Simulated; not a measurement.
Consider Hg2Sb2Pt.

Input

```
crystal:
  lattice:
    - [2.05376404, 1.18574122, 10.01131155]
    - [-2.05376404, 1.18574122, 10.01131155]
    - [0.0, -2.37148244, 10.01131155]
  atoms:
    - { symbol: Hg, position: [0.388809, 0.388809, 0.388809] }
    - { symbol: Hg, position: [0.611191, 0.611191, 0.611191] }
    - { symbol: Sb, position: [0.77892574, 0.77892574, 0.77892574] }
    - { symbol: Sb, position: [0.22107426, 0.22107426, 0.22107426] }
    - { symbol: Pt, position: [0.0, 0.0, 0.0] }
kpoints:
  mp_grid: { grid: [6, 6, 6] }
hamiltonian:
  xc: pbesol
scf:
  occupations: { method: fermi_dirac, width: 0.03 }
relax:
  f_tol: 0.01
  cell: {}
  max_steps: 120
output:
  write_density: true
  write_potential: true
  elf: true
  volumetric_format: npy
```

Launched as:

```sh
dft run input.yaml --threads 2 --pin off --max-ram 2211MiB --backend cpu --events-out ev --progress --plain --runs-dir out
```

Below, planes, directions and counts refer to the conventional cell (a = 4.21 Å, b = 4.21 Å, c = 23.13 Å, α = 90.00°, β = 90.00°, γ = 120.00°).

The fields are those of the run's last geometry, not of the input's.

Space group R-3m; a cell that goes back to a database of computed crystals (as listed there, or changed since), not necessarily the ambient phase; started from the Bi2Te2S-166 prototype, which need not be the ambient phase.

All numbers below come from an electronic-structure code, DFT, PBEsol, plane waves, PAW.

> What will maps of the valence pseudo-density and electron localisation function show?

Hg–Pt (2.72 Å): ρ at the midpoint is about 0.39 e/Å³; the ELF is about 0.25 at the midpoint; no localised pair shows between them.
Hg–Sb (2.99 Å): the density is about 0.26 e/Å³ at the midpoint; the ELF is about 0.35 at the midpoint (no localised pair shows between them).
Sb–Sb (3.02 Å): ρ is about 0.29 e/Å³ halfway; the ELF peaks at about 0.60 between the atoms.

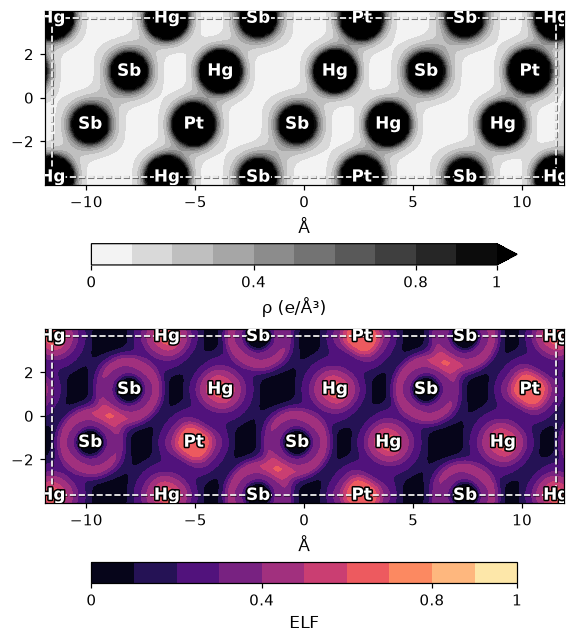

Computed valence pseudo-density and electron localisation function on the (110) plane of the conventional cell, in this order. 

Timing: the PBEsol relaxation behind this (5 atoms in its input) took 2.2 min of wall time on 2 threads of AMD EPYC (Zen 3), with a peak memory of 0.61 GiB. The host was shared, and the program was a development build.
